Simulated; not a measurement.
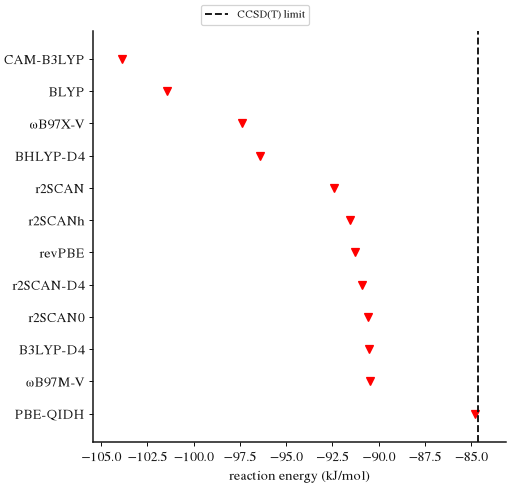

Electronic reaction energy of CH₄IInO (O[CH2][InH][I]) + HF (F) → InHIF ([F][InH][I]) + CH₄O (CO) (SMILES in brackets) at several levels (functionals in def2-TZVPP unless a basis is named), isolated molecules at PBE0-D4 triple-zeta geometries, minima by their frequencies, no zero-point or thermal terms. The line is frozen-core CCSD(T) at the basis limit (MP2 extrapolated from triple and quadruple zeta, plus CCSD(T) less MP2 in a smaller set). PBE-QIDH holds a correlation term that converges slowly with the basis, so part of the distance to the limit is basis error. No dispersion term is added to CAM-B3LYP, BLYP, r2SCAN, r2SCANh, revPBE, r2SCAN0 and PBE-QIDH. Core potentials past Kr.

Question: What do zero-point energy and temperature add?

Answer: Zero-point change 5.8 kJ/mol; at 298.15 K and 1 bar the CCSD(T) limit plus thermal terms gives an enthalpy of reaction of −81.4 and a free energy of −88.3 kJ/mol (harmonic PBE0-D4 modes, ideal gas).

Question: What range do the values span, the line included?

Answer: From −103.9 kJ/mol (CAM-B3LYP) to −84.6 kJ/mol (CCSD(T) limit).

Caveats: outer-core shells are correlated without core-valence functions, which makes the correlated values less sure; spin-orbit coupling is left out, and with In and I it can shift these values; one conformer of each flexible molecule.
